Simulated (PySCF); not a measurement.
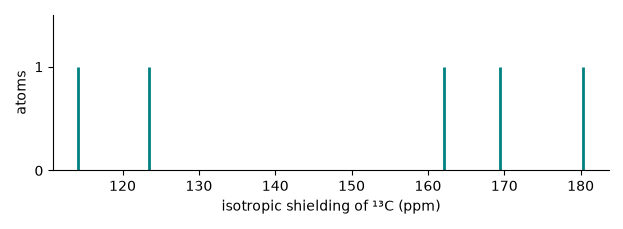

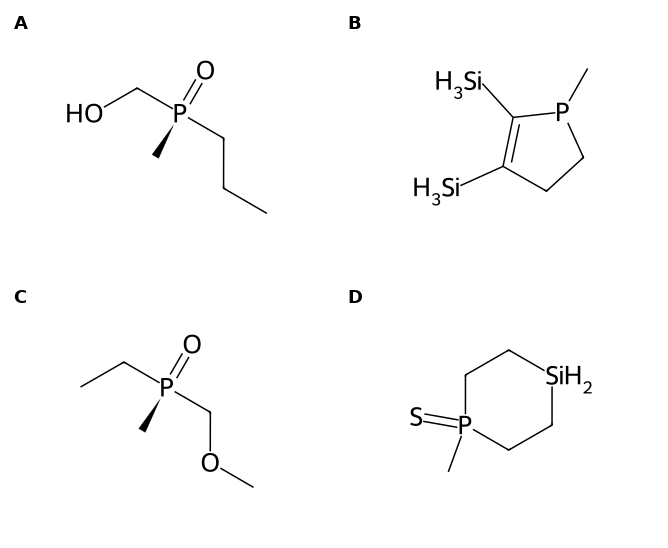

The sticks are computed shieldings of one of the molecules, for one fixed geometry (GFN2-xTB) with near-equal lines merged to their mean. Low shielding means a high chemical shift. Method: GIAO PBE0/pcSseg-1 NMR shielding, non-relativistic, gas phase (PySCF 2.14.0).

Which molecule gives this pattern?

Answer. C, `CC[P@](C)(=O)COC`. Its 5 C atoms give lines at 114.2, 123.5, 162.1, 169.5, 180.4 ppm.

The geometry is semi-empirical. Around P, Si such bond lengths and angles can be off by a tenth of an ångström or more and by several degrees, and values that hang on the shape move with them.

Cost: 4 timed runs behind this (PBE0/pcSseg-1 NMR shielding; inputs of 21 atoms) took 99 s to 2.7 min of wall time each, on one thread (processor not recorded).
